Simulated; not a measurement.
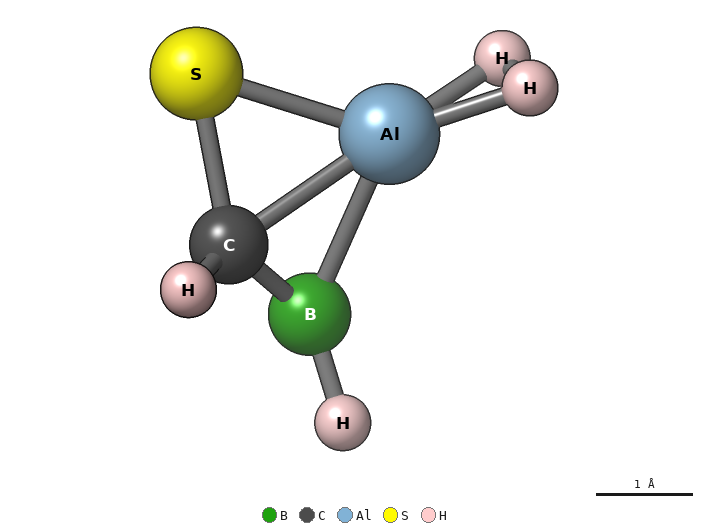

Starting geometry of the run.

Input:

```yaml
crystal:
  periodic: [false, false, false]
  atoms:
    - {symbol: B, position_ang: [0.068685, 1.055606, 0.018911]}
    - {symbol: C, position_ang: [-0.028580, 0.056870, -1.047341]}
    - {symbol: Al, position_ang: [-0.111381, -0.944103, 0.770240]}
    - {symbol: S, position_ang: [-1.187703, -1.355438, -1.028722]}
    - {symbol: H, position_ang: [0.836022, 1.956220, 0.141946]}
    - {symbol: H, position_ang: [-0.350111, -1.486241, 2.170060]}
    - {symbol: H, position_ang: [0.649651, 0.043547, -1.894964]}
    - {symbol: H, position_ang: [0.473293, -1.652926, 2.036342]}
basis:
  gaussian: {orbitals: def2-SVP}
hamiltonian: {xc: pbe, dispersion: d4}
relax: {f_tol: 0.03, max_steps: 250}
```

It was started with:

```sh
dft run in.yaml --threads 2 --pin off --events-out ev --progress --plain --max-ram 4352MiB
```

Result (its end):

```
mean field -19190.79055182 eV, -705.2485447943 hartree, gradient 2.3e-5 eV, S^2 0.000000; 2 other end points of the search recorded, 0 dependent functions left out
the calculation of the forces begins
reference -19190.79058594 eV, -705.2485460482 hartree; 22, 22 occupied and 62, 62 virtual orbitals, 942 factors
Total energy: -19190.97843277 eV, -705.2554492917 hartree
Atom 0 at     0.121264     1.089679    -0.070762 Å, force    -0.000435    -0.001996     0.004228 eV/Å
Atom 1 at     0.061808    -0.103718    -0.907967 Å, force     0.006189    -0.002343    -0.014649 eV/Å
Atom 2 at    -1.252457    -0.245977     0.816110 Å, force    -0.006732    -0.007660     0.002843 eV/Å
Atom 3 at    -1.044452    -1.521305    -1.007436 Å, force    -0.003591     0.006362     0.006324 eV/Å
Atom 4 at     0.711839     2.113097     0.152415 Å, force     0.001107     0.002151    -0.002037 eV/Å
Atom 5 at     0.519235    -1.413564     2.034267 Å, force    -0.003714    -0.008295    -0.006312 eV/Å
Atom 6 at     1.027080    -0.278241    -1.433442 Å, force     0.002412     0.001640     0.003096 eV/Å
Atom 7 at     0.205559    -1.966436     1.583287 Å, force     0.004763     0.010141     0.006507 eV/Å
Dipole moment:     0.045134    -0.133151     0.423320 e Å
```

Time and hardware: the run behind this (8 atoms in its input) took 35 s on 2 threads of Arm Neoverse V2. The host was shared, and the program was a development build.
